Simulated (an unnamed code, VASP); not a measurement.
# Cross-check of AsP between VASP and the unnamed code, part 2 of 2

Wanted: the spread between two codes on one cell, functional and k mesh. The cell is generated by rule, not measured, and may not be a known phase. The cell is taken from a series of VASP runs on this material, whose earlier steps may have relaxed, scaled or displaced it; both programs get it as it stands. Valence electrons are named where the data sets of a main pair hold unlike numbers.

VASP 6.6.1 and the unnamed code.

So far. Step 2 (VASP: band structure, PBE): The run ends at a pressure of -4.16 GPa.

## (6) VASP: band structure, PBE, spin-orbit coupling

Level of this step: PBE, spin-orbit coupling; plane waves and PAW (As, P); invented cell (VASP).

With cell and atoms fixed, the geometry can't cause a difference; cores, projectors, grids and the points listed under the comparison can.

INCAR

```
SYSTEM = AsP
PREC = Accurate
ENCUT = 400
EDIFF = 1E-06
NELM = 100
ISMEAR = 0
SIGMA = 0.02
LREAL = .FALSE.
ALGO = Normal
GGA = PE
LNONCOLLINEAR = .TRUE.
MAGMOM = 0 0 0 0 0 0
NBANDS = 22
GGA_COMPAT = .FALSE.
LASPH = .TRUE.
LSORBIT = .TRUE.
LORBIT = 11
LWAVE = .FALSE.
LCHARG = .FALSE.
KPAR = 4
ISIF = 2
```

POSCAR

```
AsP
1.0
    0.0000000000      2.6500000000      2.6500000000
    2.6500000000      0.0000000000      2.6500000000
    2.6500000000      2.6500000000      0.0000000000
As P
1 1
Direct
    0.0000000000      0.0000000000      0.0000000000
    0.5000000000      0.5000000000      0.5000000000
```

KPOINTS

```
Automatic mesh
0
Gamma
10 10 10
0 0 0
```

KPOINTS_OPT

```
Line mode
16
Line-mode
Reciprocal
  0.00000000   0.00000000   0.00000000 GAMMA
  0.50000000   0.00000000   0.50000000 X

  0.50000000   0.00000000   0.50000000 X
  0.50000000   0.25000000   0.75000000 W

  0.50000000   0.25000000   0.75000000 W
  0.37500000   0.37500000   0.75000000 K

  0.37500000   0.37500000   0.75000000 K
  0.00000000   0.00000000   0.00000000 GAMMA

  0.00000000   0.00000000   0.00000000 GAMMA
  0.50000000   0.50000000   0.50000000 L

  0.50000000   0.50000000   0.50000000 L
  0.62500000   0.25000000   0.62500000 U

  0.62500000   0.25000000   0.62500000 U
  0.50000000   0.25000000   0.75000000 W

  0.50000000   0.25000000   0.75000000 W
  0.50000000   0.50000000   0.50000000 L

  0.50000000   0.50000000   0.50000000 L
  0.37500000   0.37500000   0.75000000 K

  0.62500000   0.25000000   0.62500000 U
  0.50000000   0.00000000   0.50000000 X
```

PAW data sets: As and P (PBE family, release 64).

Launch:

```
mpirun -np 4 vasp_ncl
```

Numbers of over 12 decimals in the logs are rounded to 6 here.

Log:

```text
[... set-up lines as in an earlier step ...]
 entering main loop
       N       E                     dE             d eps       ncg     rms          rms(c)
DAV:   1     0.220295795678E+02    0.22030E+02   -0.35012E+03  2068   0.635E+02
DAV:   2    -0.831911275980E+01   -0.30349E+02   -0.29065E+02  2802   0.122E+02
DAV:   3    -0.971651461382E+01   -0.13974E+01   -0.13762E+01  2654   0.229E+01
DAV:   4    -0.972602613469E+01   -0.95115E-02   -0.95065E-02  2504   0.230E+00
[...]
DAV:  10    -0.970660976264E+01   -0.35679E-04   -0.51905E-05  2374   0.444E-02    0.279E-02
DAV:  11    -0.970661663101E+01   -0.68684E-05   -0.16622E-05  2376   0.267E-02    0.663E-03
DAV:  12    -0.970661702189E+01   -0.39089E-06   -0.17122E-06  2334   0.835E-03
   1 F= -.97066170E+01 E0= -.97063923E+01  d E =-.449526E-03  mag=    -0.0000     0.0000     0.0000
 Start KPOINTS_OPT (optional k-point list driver)
k-point batch [1-47\160]
       N       E                     dE             ncg
DAV:   1     0.145536092322E+04   -0.11305E+05     2068
DAV:   2     0.638301807050E+02   -0.13915E+04     2876
DAV:   3     0.749118794979E+01   -0.56339E+02     2604
DAV:   4     0.711080972348E+01   -0.38038E+00     2664
DAV:   5     0.710757009129E+01   -0.32396E-02     2648
DAV:   6     0.710752680243E+01   -0.43289E-04     2740
DAV:   7     0.710752618097E+01   -0.62146E-06     2270
[...]
k-point batch [142-160\160]
       N       E                     dE             ncg
DAV:   1     0.881637182142E+04   -0.57201E+04      836
DAV:   2     0.825139160568E+04   -0.56498E+03     1222
DAV:   3     0.823189313800E+04   -0.19498E+02     1068
DAV:   4     0.823178555591E+04   -0.10758E+00     1058
DAV:   5     0.823178461292E+04   -0.94299E-03     1050
DAV:   6     0.823178460004E+04   -0.12879E-04     1082
DAV:   7     0.823178459987E+04   -0.17420E-06      892
```

From OUTCAR (step 6):

```text
  Total       -1.0550793     -1.0550793     -1.0550793      0.0000000      0.0000000     -0.0000000
  in kB      -45.4180043    -45.4180043    -45.4180043      0.0000000      0.0000000     -0.0000000
  external PRESSURE =     -45.4180043 kB  Pullay stress =       0.0000000 kB

 POSITION                                       TOTAL-FORCE (eV/Angst)
 -----------------------------------------------------------------------------------
      0.00000      0.00000      0.00000        -0.000000      0.000000      0.000000
      2.65000      2.65000      2.65000         0.000000     -0.000000     -0.000000
 -----------------------------------------------------------------------------------
    total drift:                               -0.000000     -0.000000     -0.000000

  FREE ENERGIE OF THE ION-ELECTRON SYSTEM (eV)
  ---------------------------------------------------
  free  energy   TOTEN  =        -9.7066170219 eV

  energy  without entropy=       -9.7061674958  energy(sigma->0) =       -9.70639226

 magnetization (x)
# of ion       s       p       d       tot
------------------------------------------
    1        0.000  -0.000  -0.000  -0.000
    2        0.000  -0.000   0.000  -0.000
--------------------------------------------------
tot          0.000  -0.000  -0.000  -0.000

 magnetization (y)
# of ion       s       p       d       tot
------------------------------------------
    1        0.000  -0.000  -0.000  -0.000
    2        0.000   0.000   0.000   0.000
--------------------------------------------------
tot          0.000   0.000  -0.000   0.000

 magnetization (z)
# of ion       s       p       d       tot
------------------------------------------
    1        0.000   0.000  -0.000  -0.000
    2       -0.000  -0.000   0.000  -0.000
--------------------------------------------------
tot         -0.000  -0.000  -0.000  -0.000

[... 1 part as in an earlier step ...]

[... 2 further parts left out ...]
[key lines of the parts left out:]
E-fermi :   6.5581
```

The run ends at a pressure of -4.54 GPa.

## (7) the unnamed code: band structure, PBE, spin-orbit coupling

The same cell, functional, mesh and smearing now go to the unnamed code, which takes its cutoff from its data sets.

The cell is taken from a series of VASP runs on this material, whose earlier steps may have relaxed, scaled or displaced it; both programs get it as it stands.

input.yaml

```yaml
crystal:
  lattice:
    - [0.0, 2.65, 2.65]
    - [2.65, 0.0, 2.65]
    - [2.65, 2.65, 0.0]
  atoms:
    - { symbol: As, position: [0.0, 0.0, 0.0] }
    - { symbol: P, position: [0.5, 0.5, 0.5] }
hamiltonian:
  xc: pbe
  pseudopotentials: { kind: paw_fr }
magnetization:
  noncollinear: true
  spin_orbit: true
kpoints:
  mp_grid: { grid: [10, 10, 10] }
  band_path:
    path:
      - [0.0, 0.0, 0.0]
      - [0.16667, 0.0, 0.16667]
      - [0.33333, 0.0, 0.33333]
      - [0.5, 0.0, 0.5]
      - [0.5, 0.08333, 0.58333]
      - [0.5, 0.18333, 0.68333]
      - [0.5, 0.25, 0.75]
      - [0.45, 0.3, 0.75]
      - [0.40833, 0.34167, 0.75]
      - [0.35, 0.35, 0.7]
      - [0.225, 0.225, 0.45]
      - [0.075, 0.075, 0.15]
      - [0.03333, 0.03333, 0.03333]
      - [0.23333, 0.23333, 0.23333]
      - [0.4, 0.4, 0.4]
      - [0.51667, 0.46667, 0.51667]
      - [0.55833, 0.38333, 0.55833]
      - [0.60833, 0.28333, 0.60833]
      - [0.60833, 0.25, 0.64167]
      - [0.55833, 0.25, 0.69167]
      - [0.51667, 0.25, 0.73333]
      - [0.5, 0.3, 0.7]
      - [0.5, 0.38333, 0.61667]
      - [0.5, 0.48333, 0.51667]
      - [0.475, 0.475, 0.55]
      - [0.425, 0.425, 0.65]
      - [0.38333, 0.38333, 0.73333]
      - [0.59167, 0.18333, 0.59167]
      - [0.55, 0.1, 0.55]
      - [0.5, 0.0, 0.5]
    npoints: 1
scf:
  occupations: { method: gaussian, width: 0.02 }
  n_extra_bands: 14
output:
  forces: true
  stress: true
  eigenvalues: true
```

Launch:

```
dft run input.yaml --threads 2 --pin off --max-ram 4608MiB --backend cpu --events-out ev --progress --plain --runs-dir out
```

Log:

```text
[...]
non-collinear run that drives no moment, with spin-orbit: no starting moment large enough to seed its density (crystal.atoms[].spin), no starting occupations that ask for one, no magnetisation constraint and no magnetic field, so the semilocal B_xc is pinned to zero
Crystal: 2 atoms, lattice volume = 37.219 Å³
[...]
k-point 1: bands = [... 16 lower, 8.3208, 8.3208, 8.7964, 8.7964, 13.4425, 13.4425, 13.6382, 13.6382, ... 10 higher]
  k-point 2: bands = [... 16 lower, 8.3657, 8.3657, 9.4706, 9.4706, 12.1881, 12.1881, 12.3406, 12.3406, ... 10 higher]
  k-point 46: bands = [... 16 lower, 4.5548, 4.5548, 9.0939, 9.0939, 11.8249, 11.8249, 15.2253, 15.2253, ... 10 higher]
[key lines of the parts left out:]
SCF converged after 8 iterations
Magnetization: |M| = 0.0000 μB,  M = (+0.0000, +0.0000, +0.0000) μB
Free energy (F): -5611.598395 eV
Fermi energy:    10.159047 eV
P = ⅓ Tr σ = -4.5870 GPa (-45.870 kbar)
```

Elapsed: 14 s, on 2 threads of Arm Neoverse N1, shared host; peak memory 0.45 GiB.

## (8) Side by side

What differs besides the data sets and the points named for the pairs above, as far as they apply: spin-orbit coupling enters by fully relativistic files in the unnamed code and inside the spheres in VASP; the data sets hold 20 valence electrons in the unnamed code (on its fully relativistic PAW (standard-fr) files) and 10 in VASP. Total energies have different zeros and are not compared.

Compared:

```
      quantity  unnamed  VASP  difference
pressure (GPa)   -4.59  -4.54       -0.05
```

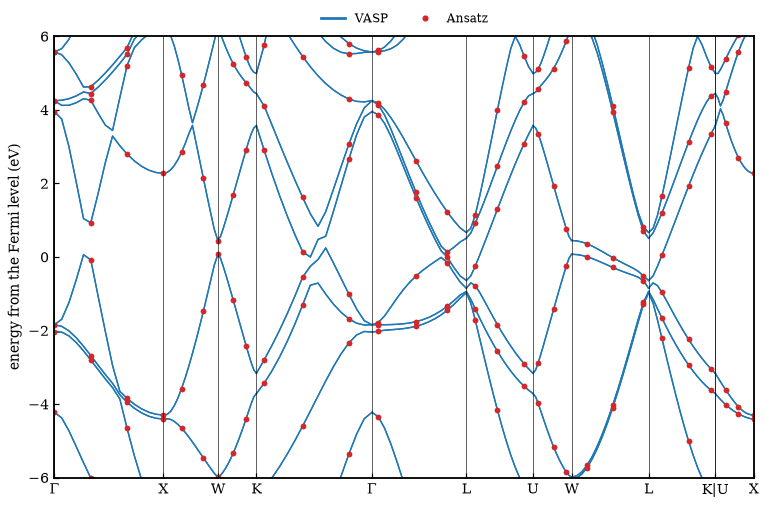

Bands from VASP (lines) and levels from the unnamed code (dots). Dots without a line are higher empty bands that the VASP plot leaves out.

Levels from 3 eV below to 2 eV above the Fermi level differ by 2 meV r.m.s. and 4 meV at most; each VASP level is matched to the nearest of the unnamed code, which flatters the figure a little. The unnamed code's pressure holds a Pulay correction of 0.02 GPa; VASP's holds none.

## (9) Outcome

- r.m.s. difference of levels near the Fermi level (band structure, PBE): 1.2 meV
- r.m.s. difference of levels near the Fermi level (band structure, PBE, spin-orbit coupling): 1.6 meV

**Reading.** The r.m.s. difference of levels near the Fermi level is 1.6 meV (band structure, PBE, spin-orbit coupling), within the 80 meV picked in this series as the mark of a large difference. The data sets hold unlike numbers of valence electrons (20 in the unnamed code and 10 in VASP), so part of the differences comes from the potentials. Band structure, PBE, the unnamed code's all-electron LAPW method: the difference in pressure goes from -0.033 to -0.020 GPa. How closely two codes agree says nothing of how well the functional describes the real material.

[Lines on the potential files, build, host, timing and source positions are cut from VASP's logs without a mark.]

[Logs are printed without paths, hosts, clocks, repeated set-up lines and the standing remarks that a program may print on its own settings, such as how far it seeks lower states.]

[Hosts, paths, dates, database ids (printed as entryN), source tags and the programs' standing remarks are cut or masked in the printed files.]
